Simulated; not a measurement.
# Dielectric response of SrGeO3 (001), SrO faces films, part 3 of 4

How well do thin perovskite SrGeO3 (001), SrO faces films screen a perpendicular field?

Plane-wave DFT, PBE, built-in PAW (the session's first sound run).

So far. Step 8 (Response with the atoms relaxed, 12 atoms, units 2): The induced dipole is that of a conductor 10.19 Å thick. Step 9 (Relaxing the slab, 17 atoms, units 3): The gap is 0.98 eV.

**10. Atoms held, 17 atoms, units 3, field 0.1 V/Å**

Input file input.yaml:

```yaml
crystal:
  lattice:
    - [3.8, 0.0, 0.0]
    - [0.0, 3.8, 0.0]
    - [0.0, 0.0, 29.4]
  atoms:
    - { symbol: Sr, position: [0.0, 0.0, 0.3065464606] }
    - { symbol: O, position: [0.5, 0.5, 0.3013227715] }
    - { symbol: Ge, position: [0.5, 0.5, 0.3662941284] }
    - { symbol: O, position: [0.0, 0.5, 0.3676307352] }
    - { symbol: O, position: [0.5, 0.0, 0.3676307352] }
    - { symbol: Sr, position: [0.0, 0.0, 0.4345058712] }
    - { symbol: O, position: [0.5, 0.5, 0.4337010735] }
    - { symbol: Ge, position: [0.5, 0.5, 0.4999999999] }
    - { symbol: O, position: [0.0, 0.5, 0.4999999998] }
    - { symbol: O, position: [0.5, 0.0, 0.4999999998] }
    - { symbol: Sr, position: [0.0, 0.0, 0.5654941288] }
    - { symbol: O, position: [0.5, 0.5, 0.5662989265] }
    - { symbol: Ge, position: [0.5, 0.5, 0.6337058716] }
    - { symbol: O, position: [0.0, 0.5, 0.6323692651] }
    - { symbol: O, position: [0.5, 0.0, 0.6323692651] }
    - { symbol: Sr, position: [0.0, 0.0, 0.6934535394] }
    - { symbol: O, position: [0.5, 0.5, 0.6986772284] }
kpoints:
  mp_grid: { grid: [10, 10, 1] }
hamiltonian:
  xc: pbe
scf:
  occupations: { method: fermi_dirac, width: 0.03 }
  convergence: { dr2_threshold: 1.0e-10 }
efield:
  axis: 3
  dipole_correction: true
  ramp_position: 0.97
  ramp_width: 0.06
  amplitude: 0.1
output:
  write_potential: true
  write_density: true
  volumetric_format: npy
```

The run is started by

```sh
> dft run input.yaml --threads 4 --pin off --max-ram 12288MiB --backend cpu --events-out ev --progress --plain --runs-dir out
```

Numbers of over 12 decimals in the logs are rounded to 6 here.

Log:

```text
[...]
Crystal: 17 atoms, lattice volume = 424.536 Å³
Basis set: ecut = 420 eV, 8299 PW (Γ)
Bands: 88, of which v1, the nominal top of the filled ones, is band 71 counted from 1 (70 counted from 0)
Symmetry: 8 space group operations
k-points: 21 of 100
[...]
k-point 0: bands = [... 67 lower, 2.3749, 2.3749, 2.5622, 2.5622, 4.0589, 5.1415, 5.6364, 6.1992, ... 13 higher]
  k-point 1: bands = [... 67 lower, 2.3184, 2.3297, 2.5042, 2.5361, 4.3987, 5.2924, 5.7608, 6.3048, ... 13 higher]
  k-point 2: bands = [... 67 lower, 2.3555, 2.4100, 2.4406, 2.6041, 5.2138, 5.6847, 6.1401, 6.6391, ... 13 higher]
  k-point 20: bands = [... 67 lower, 2.9194, 2.9509, 2.9509, 3.0841, 8.5063, 8.5063, 8.7881, 8.7881, ... 13 higher]
[key lines of the parts left out:]
SCF converged after 15 iterations
Free energy (F): -32748.906278 eV
Fermi energy:    3.577581 eV
Dipole field:    D = 0.039257 V/Å  (p = 0.092102 e·Å, saw-weighted, corrected)
```

Elapsed: 49 s, on 4 threads of Arm Neoverse V1, shared host; peak memory 1.5 GiB; 3.2 min of CPU time.

The dipole is 0.0921 e·Å, and the gap on the mesh 0.975 eV.

**11. Single point, 17 atoms, units 3, field -0.1 V/Å**

input.yaml, as its differences from that of step 10:

```diff
@@ -35,3 +35,3 @@
   ramp_width: 0.06
-  amplitude: 0.1
+  amplitude: -0.1
 output:
```

Log:

```text
[...]
Crystal: 17 atoms, lattice volume = 424.536 Å³
Basis set: ecut = 420 eV, 8299 PW (Γ)
Bands: 88, of which v1, the nominal top of the filled ones, is band 71 counted from 1 (70 counted from 0)
Symmetry: 8 space group operations
k-points: 21 of 100
[...]
k-point 0: bands = [... 67 lower, 2.3749, 2.3749, 2.5622, 2.5622, 4.0589, 5.1415, 5.6364, 6.1992, ... 13 higher]
  k-point 1: bands = [... 67 lower, 2.3184, 2.3297, 2.5042, 2.5361, 4.3987, 5.2924, 5.7608, 6.3048, ... 13 higher]
  k-point 2: bands = [... 67 lower, 2.3555, 2.4100, 2.4406, 2.6041, 5.2138, 5.6847, 6.1401, 6.6391, ... 13 higher]
  k-point 20: bands = [... 67 lower, 2.9194, 2.9509, 2.9509, 3.0841, 8.5063, 8.5063, 8.7881, 8.7881, ... 13 higher]
[key lines of the parts left out:]
SCF converged after 15 iterations
Free energy (F): -32748.906278 eV
Fermi energy:    3.577582 eV
Dipole field:    D = -0.039257 V/Å  (p = -0.092102 e·Å, saw-weighted, corrected)
```

Run time: 50 s. Hardware: 4 threads; peak memory 1.5 GiB.

The dipole is -0.0921 e·Å, and the gap on the mesh 0.975 eV.

**12. Response with the atoms held, 17 atoms, units 3**

This step: plane-wave DFT, PBE, built-in PAW; response to a field along the normal, atoms held.

Local field over the applied field, running mean. From the potentials at -0.1 and 0.1 V/Å; running mean over 3.8 Å, taken twice. Table of local field over applied field by z:

```csv
z (Å),local field over applied field
4,0.823
6,0.850
8,0.515
10,0.248
12,0.194
14,0.199
16,0.198
18,0.195
20,0.303
22,0.628
24,0.915
```

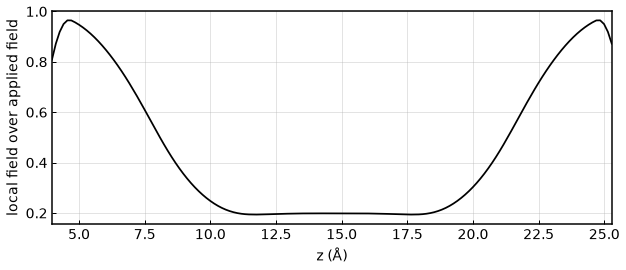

Local field over applied field against z.

The induced dipole is that of a conductor 11.54 Å thick.

**13. Relaxing the slab, 27 atoms, units 5**

This step: plane-wave DFT, PBE, built-in PAW.

System of this step: SrGeO3 (001), SrO faces, 5 units. The cell holds 27 atoms: 6 Sr, 16 O and 5 Ge. Cell: a = 3.800 Å, b = 3.800 Å, c = 37.000 Å, α = 90.0°, β = 90.0°, γ = 90.0°. It derives from SrGeO3 (perovskite SrGeO3). Vacuum lies along c.

The next thickness, treated alike, so that differences show the interior and the faces cancel.

Input file input.yaml:

```yaml
crystal:
  lattice:
    - [3.8, 0.0, 0.0]
    - [0.0, 3.8, 0.0]
    - [0.0, 0.0, 37.0]
  atoms:
    - { symbol: Sr, position: [0.0, 0.0, 0.2432432432] }
    - { symbol: O, position: [0.5, 0.5, 0.2432432432] }
    - { symbol: Ge, position: [0.5, 0.5, 0.2945945946] }
    - { symbol: O, position: [0.0, 0.5, 0.2945945946] }
    - { symbol: O, position: [0.5, 0.0, 0.2945945946] }
    - { symbol: Sr, position: [0.0, 0.0, 0.3459459459] }
    - { symbol: O, position: [0.5, 0.5, 0.3459459459] }
    - { symbol: Ge, position: [0.5, 0.5, 0.3972972973] }
    - { symbol: O, position: [0.0, 0.5, 0.3972972973] }
    - { symbol: O, position: [0.5, 0.0, 0.3972972973] }
    - { symbol: Sr, position: [0.0, 0.0, 0.4486486486] }
    - { symbol: O, position: [0.5, 0.5, 0.4486486486] }
    - { symbol: Ge, position: [0.5, 0.5, 0.5] }
    - { symbol: O, position: [0.0, 0.5, 0.5] }
    - { symbol: O, position: [0.5, 0.0, 0.5] }
    - { symbol: Sr, position: [0.0, 0.0, 0.5513513514] }
    - { symbol: O, position: [0.5, 0.5, 0.5513513514] }
    - { symbol: Ge, position: [0.5, 0.5, 0.6027027027] }
    - { symbol: O, position: [0.0, 0.5, 0.6027027027] }
    - { symbol: O, position: [0.5, 0.0, 0.6027027027] }
    - { symbol: Sr, position: [0.0, 0.0, 0.6540540541] }
    - { symbol: O, position: [0.5, 0.5, 0.6540540541] }
    - { symbol: Ge, position: [0.5, 0.5, 0.7054054054] }
    - { symbol: O, position: [0.0, 0.5, 0.7054054054] }
    - { symbol: O, position: [0.5, 0.0, 0.7054054054] }
    - { symbol: Sr, position: [0.0, 0.0, 0.7567567568] }
    - { symbol: O, position: [0.5, 0.5, 0.7567567568] }
kpoints:
  mp_grid: { grid: [10, 10, 1] }
hamiltonian:
  xc: pbe
scf:
  occupations: { method: fermi_dirac, width: 0.03 }
  convergence: { dr2_threshold: 1.0e-09 }
efield:
  axis: 3
  dipole_correction: true
  ramp_position: 0.97
  ramp_width: 0.06
relax:
  f_tol: 0.003
  max_steps: 100
output:
  eigenvalues: true
  dos: { projected: true, e_range: [-7, 7] }
  write_potential: true
  write_density: true
  volumetric_format: npy
checkpoint:
  write: rel5.run
  compress: false
  write_wavefunctions: false
```

Log:

```text
[...]
Crystal: 27 atoms, lattice volume = 534.280 Å³
Basis set: ecut = 420 eV, 10427 PW (Γ), exchange–correlation on 54×54×500 points (8 copies of the dense FFT grid, shifted against one another)
Bands: 140, of which v1, the nominal top of the filled ones, is band 113 counted from 1 (112 counted from 0)
Symmetry: 8 space group operations
k-points: 21 of 100
[...]
- { symbol: Sr, position: [5.964458995807271e-18, 0, 0.657207] }
    - { symbol: O, position: [0.500000, 0.500000, 0.657955] }
    - { symbol: Ge, position: [0.500000, 0.500000, 0.711524] }
    - { symbol: O, position: [9.530641763190976e-18, 0.500000, 0.710443] }
    - { symbol: O, position: [0.500000, 0, 0.710443] }
    - { symbol: Sr, position: [4.18815675174474e-18, 0, 0.758971] }
    - { symbol: O, position: [0.500000, 0.500000, 0.763136] }
[key lines of the parts left out:]
SCF converged after 10 iterations
Free energy (F): -51838.656217 eV
Fermi energy:    4.993796 eV
Dipole field:    D = -0.000000 V/Å  (p = -0.000000 e·Å, saw-weighted, corrected)
Work function:   Φ+ = 3.0857 eV   Φ− = 3.0857 eV
```

It took 10 min on 4 threads; peak memory 2.4 GiB; 39 min of CPU time.

Step by step:

```csv
step,energy less that of the first step (eV),largest force component (eV/Å)
1,0.0000,1.0504
2,-0.0246,1.4434
3,-0.2439,0.5299
4,-0.2976,0.1512
5,-0.3014,0.0899
6,-0.3021,0.0019
```

The run keeps the 8 symmetry operations that it works with, so distortions that break them were not tested.

The atoms that moved most (Å):

```csv
atom,dx,dy,dz,length
O2,0.000,0.000,-0.236,0.236
O27,0.000,0.000,0.236,0.236
Ge3,0.000,0.000,-0.226,0.226
Ge23,0.000,0.000,0.226,0.226
O4,0.000,0.000,-0.186,0.186
O5,0.000,0.000,-0.186,0.186
O25,0.000,0.000,0.186,0.186
O24,0.000,0.000,0.186,0.186
```

Running mean over 3.8 Å of the planar mean; the ramp of the sawtooth is left out. Table of electron's electrostatic potential energy less the Fermi level by z:

```csv
z (Å),electron's electrostatic potential energy less the Fermi level (eV)
4,3.08
6,2.92
8,-2.87
10,-7.31
12,-7.02
14,-6.96
16,-6.91
18,-6.85
20,-6.85
22,-6.84
24,-6.77
26,-7.31
28,-5.92
30,0.0578
32,3.07
```

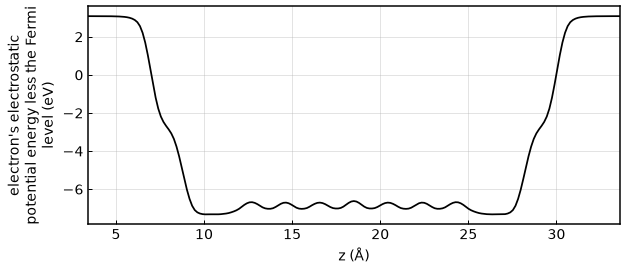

Electron's electrostatic potential energy less the Fermi level against z.

The relaxation took 6 steps and lowered the energy by 0.30 eV; the largest force on the free atoms ends at 0.0019 eV/Å.

The gap is 0.48 eV.

**14. Single point, 27 atoms, units 5, field 0.1 V/Å**

Input file input.yaml:

```yaml
crystal:
  lattice:
    - [3.8, 0.0, 0.0]
    - [0.0, 3.8, 0.0]
    - [0.0, 0.0, 37.0]
  atoms:
    - { symbol: Sr, position: [0.0, 0.0, 0.2410293506] }
    - { symbol: O, position: [0.5, 0.5, 0.2368640291] }
    - { symbol: Ge, position: [0.5, 0.5, 0.2884755605] }
    - { symbol: O, position: [0.0, 0.5, 0.2895566226] }
    - { symbol: O, position: [0.5, 0.0, 0.2895566226] }
    - { symbol: Sr, position: [0.0, 0.0, 0.3427930861] }
    - { symbol: O, position: [0.5, 0.5, 0.3420450324] }
    - { symbol: Ge, position: [0.5, 0.5, 0.3946210798] }
    - { symbol: O, position: [0.0, 0.5, 0.3947807232] }
    - { symbol: O, position: [0.5, 0.0, 0.3947807232] }
    - { symbol: Sr, position: [0.0, 0.0, 0.44745342] }
    - { symbol: O, position: [0.5, 0.5, 0.4473590709] }
    - { symbol: Ge, position: [0.5, 0.5, 0.5] }
    - { symbol: O, position: [0.0, 0.5, 0.5000000003] }
    - { symbol: O, position: [0.5, 0.0, 0.5000000003] }
    - { symbol: Sr, position: [0.0, 0.0, 0.5525465801] }
    - { symbol: O, position: [0.5, 0.5, 0.5526409291] }
    - { symbol: Ge, position: [0.5, 0.5, 0.6053789201] }
    - { symbol: O, position: [0.0, 0.5, 0.6052192769] }
    - { symbol: O, position: [0.5, 0.0, 0.6052192769] }
    - { symbol: Sr, position: [0.0, 0.0, 0.6572069138] }
    - { symbol: O, position: [0.5, 0.5, 0.6579549675] }
    - { symbol: Ge, position: [0.5, 0.5, 0.7115244394] }
    - { symbol: O, position: [0.0, 0.5, 0.7104433773] }
    - { symbol: O, position: [0.5, 0.0, 0.7104433773] }
    - { symbol: Sr, position: [0.0, 0.0, 0.7589706493] }
    - { symbol: O, position: [0.5, 0.5, 0.7631359708] }
kpoints:
  mp_grid: { grid: [10, 10, 1] }
hamiltonian:
  xc: pbe
scf:
  occupations: { method: fermi_dirac, width: 0.03 }
  convergence: { dr2_threshold: 1.0e-10 }
efield:
  axis: 3
  dipole_correction: true
  ramp_position: 0.97
  ramp_width: 0.06
  amplitude: 0.1
output:
  write_potential: true
  write_density: true
  volumetric_format: npy
```

Log:

```text
[...]
Crystal: 27 atoms, lattice volume = 534.280 Å³
Basis set: ecut = 420 eV, 10427 PW (Γ)
Bands: 140, of which v1, the nominal top of the filled ones, is band 113 counted from 1 (112 counted from 0)
Symmetry: 8 space group operations
k-points: 21 of 100
[...]
k-point 0: bands = [... 109 lower, 3.9440, 3.9440, 4.2130, 4.2130, 5.2178, 6.0479, 6.7269, 7.1811, ... 23 higher]
  k-point 1: bands = [... 109 lower, 3.8911, 3.9779, 4.1547, 4.1782, 5.6376, 6.3134, 6.8716, 7.3223, ... 23 higher]
  k-point 2: bands = [... 109 lower, 3.9985, 4.0052, 4.0793, 4.2533, 6.5741, 6.9962, 7.2788, 7.7560, ... 23 higher]
  k-point 20: bands = [... 109 lower, 4.6520, 4.6520, 4.7238, 4.7818, 10.0188, 10.0188, 10.4280, 10.4280, ... 23 higher]
[key lines of the parts left out:]
SCF converged after 15 iterations
Free energy (F): -51838.663924 eV
Fermi energy:    5.005841 eV
Dipole field:    D = 0.048245 V/Å  (p = 0.142449 e·Å, saw-weighted, corrected)
```

Wall time 2.1 min (4 threads); peak memory 2.7 GiB; 8.1 min of CPU time.

The dipole is 0.142 e·Å, and the gap on the mesh 0.436 eV.

**15. Atoms held, 27 atoms, units 5, field -0.1 V/Å**

input.yaml, as its differences from that of step 14:

```diff
@@ -45,3 +45,3 @@
   ramp_width: 0.06
-  amplitude: 0.1
+  amplitude: -0.1
 output:
```

Log:

```text
[...]
Crystal: 27 atoms, lattice volume = 534.280 Å³
Basis set: ecut = 420 eV, 10427 PW (Γ)
Bands: 140, of which v1, the nominal top of the filled ones, is band 113 counted from 1 (112 counted from 0)
Symmetry: 8 space group operations
k-points: 21 of 100
[...]
k-point 0: bands = [... 109 lower, 3.9440, 3.9440, 4.2130, 4.2130, 5.2178, 6.0479, 6.7269, 7.1811, ... 23 higher]
  k-point 1: bands = [... 109 lower, 3.8911, 3.9779, 4.1547, 4.1782, 5.6376, 6.3134, 6.8716, 7.3223, ... 23 higher]
  k-point 2: bands = [... 109 lower, 3.9985, 4.0052, 4.0793, 4.2533, 6.5741, 6.9962, 7.2788, 7.7560, ... 23 higher]
  k-point 20: bands = [... 109 lower, 4.6520, 4.6520, 4.7238, 4.7818, 10.0188, 10.0188, 10.4280, 10.4280, ... 23 higher]
[key lines of the parts left out:]
SCF converged after 15 iterations
Free energy (F): -51838.663924 eV
Fermi energy:    5.005841 eV
Dipole field:    D = -0.048245 V/Å  (p = -0.142449 e·Å, saw-weighted, corrected)
```

Elapsed: 2.1 min, on 4 threads; peak memory 2.7 GiB.

The dipole is -0.142 e·Å, and the gap on the mesh 0.436 eV.

**16. Response with the atoms held, 27 atoms, units 5**

This step: plane-wave DFT, PBE, built-in PAW; response to a field along the normal, atoms held.

Local field over the applied field, running mean. From the potentials at -0.1 and 0.1 V/Å; running mean over 3.8 Å, taken twice. Local field over applied field against z:

```csv
z (Å),local field over applied field
4,0.736
6,0.838
8,0.497
10,0.240
12,0.193
14,0.195
16,0.193
18,0.193
20,0.193
22,0.194
24,0.195
26,0.197
28,0.339
30,0.684
32,0.940
```

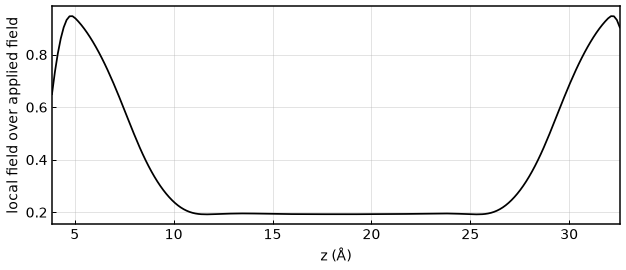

Local field over applied field against z.

The induced dipole is that of a conductor 17.85 Å thick.

**17. Relaxing in the field, 27 atoms, units 5, field 0.03 V/Å**

This step: plane-wave DFT, PBE, built-in PAW.

The same pair of relaxations in the field for this thickness.

input.yaml, as its differences from that of step 15:

```diff
@@ -45,3 +45,6 @@
   ramp_width: 0.06
-  amplitude: -0.1
+  amplitude: 0.03
+relax:
+  f_tol: 0.0006
+  max_steps: 70
 output:
```

Log:

```text
[...]
Crystal: 27 atoms, lattice volume = 534.280 Å³
Basis set: ecut = 420 eV, 10427 PW (Γ), exchange–correlation on 54×54×500 points (8 copies of the dense FFT grid, shifted against one another)
Bands: 140, of which v1, the nominal top of the filled ones, is band 113 counted from 1 (112 counted from 0)
Symmetry: 8 space group operations
k-points: 21 of 100
[...]
- { symbol: Ge, position: [0.500000, 0.500000, 0.605384] }
[...]
- { symbol: Sr, position: [0, 0, 0.657217] }
    - { symbol: O, position: [0.500000, 0.500000, 0.657932] }
    - { symbol: Ge, position: [0.500000, 0.500000, 0.711520] }
    - { symbol: O, position: [0, 0.500000, 0.710414] }
    - { symbol: O, position: [0.500000, 0, 0.710414] }
    - { symbol: Sr, position: [0, 0, 0.758988] }
    - { symbol: O, position: [0.500000, 0.500000, 0.763108] }
[key lines of the parts left out:]
SCF converged after 6 iterations
Free energy (F): -51838.656992 eV
Fermi energy:    4.993677 eV
Dipole field:    D = 0.017453 V/Å  (p = 0.051532 e·Å, saw-weighted, corrected)
```

Wall time 6.8 min (4 threads); peak memory 2.4 GiB.

No atom moved by 0.005 Å in the relaxation.

The relaxation took 7 steps and lowered the energy by 1.3e-4 eV; the largest force on the free atoms ends at 3.4e-4 eV/Å.

The dipole is 0.0515 e·Å, and the gap on the mesh 0.482 eV.

**18. Relaxing in the field, 27 atoms, units 5, field -0.03 V/Å**

The opposite sign, again from the field-free geometry; the difference of the two cancels what relaxes without a field.

input.yaml, as its differences from that of step 17:

```diff
@@ -45,3 +45,3 @@
   ramp_width: 0.06
-  amplitude: 0.03
+  amplitude: -0.03
 relax:
```

Log:

```text
[...]
Crystal: 27 atoms, lattice volume = 534.280 Å³
Basis set: ecut = 420 eV, 10427 PW (Γ), exchange–correlation on 54×54×500 points (8 copies of the dense FFT grid, shifted against one another)
Bands: 140, of which v1, the nominal top of the filled ones, is band 113 counted from 1 (112 counted from 0)
Symmetry: 8 space group operations
k-points: 21 of 100
[...]
- { symbol: Ge, position: [0.500000, 0.500000, 0.605355] }
[...]
- { symbol: Sr, position: [0, 0, 0.657178] }
    - { symbol: O, position: [0.500000, 0.500000, 0.657958] }
    - { symbol: Ge, position: [0.500000, 0.500000, 0.711492] }
    - { symbol: O, position: [0, 0.500000, 0.710432] }
    - { symbol: O, position: [0.500000, 0, 0.710432] }
    - { symbol: Sr, position: [-1.0325477022880297e-19, 0, 0.758916] }
    - { symbol: O, position: [0.500000, 0.500000, 0.763134] }
[key lines of the parts left out:]
SCF converged after 6 iterations
Free energy (F): -51838.656992 eV
Fermi energy:    4.993677 eV
Dipole field:    D = -0.017453 V/Å  (p = -0.051531 e·Å, saw-weighted, corrected)
```

It took 6.8 min on 4 threads; peak memory 2.3 GiB; 27 min of CPU time.

Hardly anything moved in the relaxation; the energy changed by under 0.2 meV an atom.

The relaxation took 7 steps and lowered the energy by 1.3e-4 eV; the largest force on the free atoms ends at 3.4e-4 eV/Å.

The dipole is -0.0515 e·Å, and the gap on the mesh 0.482 eV.

**19. Response with the atoms relaxed, 27 atoms, units 5**

This step: plane-wave DFT, PBE, built-in PAW; response to a field along the normal, atoms relaxed.

Numbers from this step:

```yaml
equivalent_conductor_thickness_p_eps_0ae: 21.53 Å
inner_field_over_outer_field: 0.02975
local_eps_in_the_middle: 33.62
```

Local field over the applied field, running mean. From the potentials at -0.03 and 0.03 V/Å; running mean over 3.8 Å, taken twice. Table of local field over applied field by z:

```csv
z (Å),local field over applied field
5.0,0.971
7.5,0.503
10.0,0.0700
12.5,0.0447
15.0,0.0288
17.5,0.0293
20.0,0.0311
22.5,0.0331
25.0,0.0322
27.5,0.0967
30.0,0.617
32.5,0.938
```

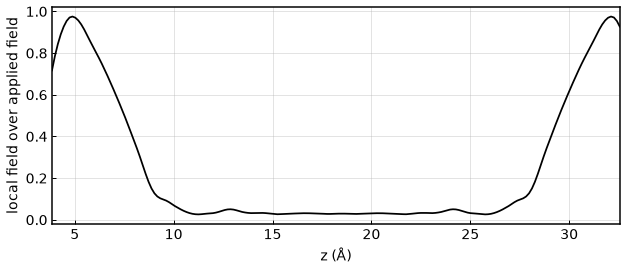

Local field over applied field against z.

The induced dipole is that of a conductor 21.53 Å thick.

**20. Electronic ε from the series**

This step: plane-wave DFT, PBE, built-in PAW; permittivity from the thickness series, atoms held.

Each added layer adds t(1 − 1/ε) to the dipole term, so the slope against thickness gives ε without a choice of where the film ends.

Numbers from this step:

```
slope                : 0.8077
intercept of the fit : 2.119 Å
ε of the interior    : 5.200
```

The equivalent conductor thickness by distance between the outer atoms:

```csv
distance between the outer atoms (Å),equivalent conductor thickness (Å)
7.78,8.41
11.68,11.5
19.47,17.9
```

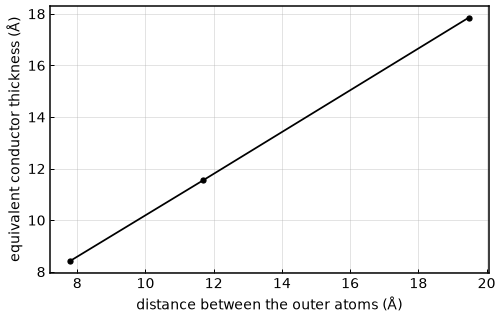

Equivalent conductor thickness against distance between the outer atoms.

By hand, from the thinnest and the thickest film: slope = (17.851 − 8.415) / (19.472 − 7.784) = 0.807, so ε = 1/(1 − 0.807) = 5.19.

**21. Static ε from the series**

This step: plane-wave DFT, PBE, built-in PAW; permittivity from the thickness series, atoms relaxed.

The same fit for the relaxed films. The nearer its slope lies to 1, the more ε hangs on small errors.

Numbers from this step:

- slope: 0.9697
- intercept of the fit: 2.643 Å
- ε of the interior: 33.04

The equivalent conductor thickness by distance between the outer atoms:

```csv
distance between the outer atoms (Å),equivalent conductor thickness (Å)
7.79,10.2
19.47,21.5
```

By hand, from the thinnest and the thickest film: slope = (21.525 − 10.193) / (19.471 − 7.785) = 0.970, so ε = 1/(1 − 0.970) = 33.0. One nm of such a film has the capacitance of 3.9/33.0 = 0.12 nm of SiO₂ (its equivalent oxide thickness).

[end of part 3 of 4]

[Logs are printed without paths, hosts, clocks, repeated set-up lines and the standing remarks that a program may print on its own settings, such as how far it seeks lower states.]

[Hosts, paths, dates, database ids (printed as entryN), source tags and the programs' standing remarks are cut or masked in the printed files.]

[Maps of the electrostatic potential energy from the program leave out the sawtooth potential of an applied field or a dipole correction, so their vacuum need not be flat; planar profiles and work functions include it.]
